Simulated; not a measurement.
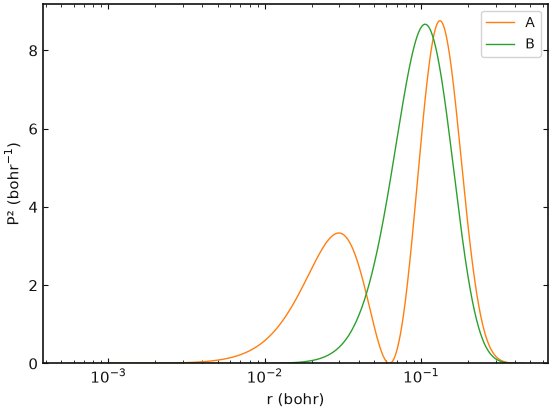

The neptunium ion Np⁷³⁺; electrons: [Ar] 3d2 (high spin). Method: scalar-relativistic Kohn-Sham, Slater X-alpha with alpha = 0.712, spin-polarised, spherical densities, point nucleus; computed with the in-house radial solver.

The plot shows the radial probability densities P² of 3d up and 3p up.

Which curve belongs to which orbital?

Answer. A is 3p up; B is 3d up. 3d up: outer maximum at 0.106 bohr, ⟨r⟩ = 0.126 bohr, 0 nodes, eigenvalue −9074 eV; 3p up: outer maximum at 0.132 bohr, ⟨r⟩ = 0.141 bohr, 1 node, eigenvalue −9855 eV.

Cost: the run behind this took 0.13 s of wall time on one thread (processor not recorded).
